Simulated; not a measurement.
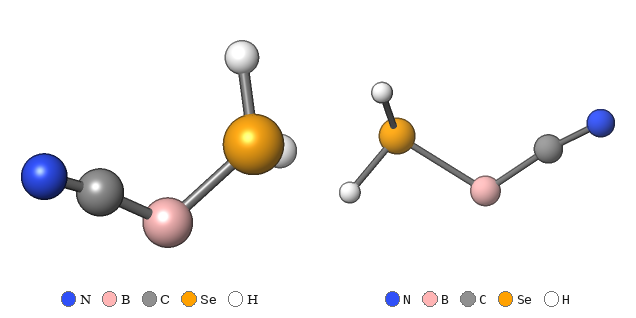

Both panels show the same species.

Computed geometry: PBE0-D4/def2-TZVP optimisation. No frequency run is at hand to confirm it as a minimum.

Question: What is the molecular formula?

Answer: CH₂BNSe, 6 atoms: 1 carbon, 2 hydrogen, 1 boron, 1 nitrogen and 1 selenium.

Question: What is the point group of this geometry?

Answer: C1.

Question: Count the bonded pairs by element.

Answer: 2 Se–H, 1 C–B, 1 C–N, 1 B–Se. Sticks follow a distance rule.

The parts below concern this one geometry. Atoms keep their numbers from picture to picture.

### Shape

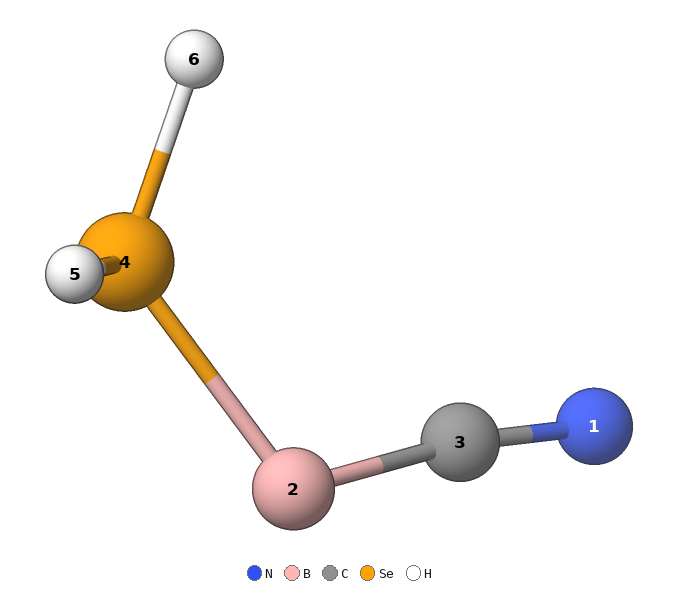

Numbered structure. No frequency run is at hand to confirm it as a minimum.

List the bonds and their lengths.

```csv
bond,length (Å)
N1–C3,1.160
B2–C3,1.522
B2–Se4,2.004
Se4–H5,1.465
Se4–H6,1.521
```

### Dipole moment

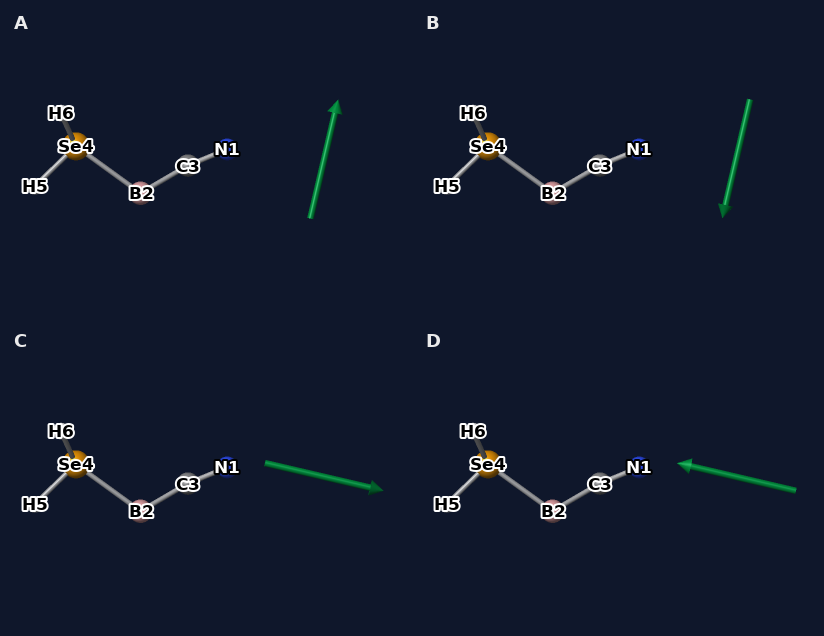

The same molecule four times, each with an arrow. No frequency run is at hand to confirm it as a minimum. Method: RKS PBE0-D4/def2-TZVP.

Question: Which arrow points along the dipole moment, from the negative to the positive end?

Answer: D. The dipole moment is 5.60 D; it points from the side of N1 to the side of H5 (the outermost atoms at the two ends).

### Electronic properties

No frequency run is at hand to confirm it as a minimum. Level of theory: RKS PBE0-D4/def2-TZVPP.

Question: Estimate the HOMO energy (Kohn–Sham orbital).

Answer: −5.99 eV.

Question: Give the LUMO energy (Kohn–Sham orbital) at this level.

Answer: −3.03 eV.

### Charges

The questions are on Mulliken charges. No frequency run is at hand to confirm it as a minimum. Method: RKS PBE0-D4/def2-TZVP.

Give the Mulliken charges atom by atom.

| atom | value (e) |
| --- | --- |
| N1 | −0.04 |
| B2 | −0.21 |
| C3 | −0.12 |
| Se4 | 0.07 |
| H5 | 0.19 |
| H6 | 0.11 |

Mulliken values depend strongly on the basis set and can even reverse the polarity of a bond.

Wall times with 6 atoms in the input: PBE0-D4/def2-TZVPP, 2.2 s; PBE0-D4/def2-TZVP, 30 s. They ran on 2 threads of Arm Neoverse V2. Launch command: `dft run in.yaml --threads 2 --pin off --events-out ev --progress --plain --max-ram 4352MiB`. This isn't a like-for-like benchmark. The hosts were shared, so the times are rough. The program was a development build.
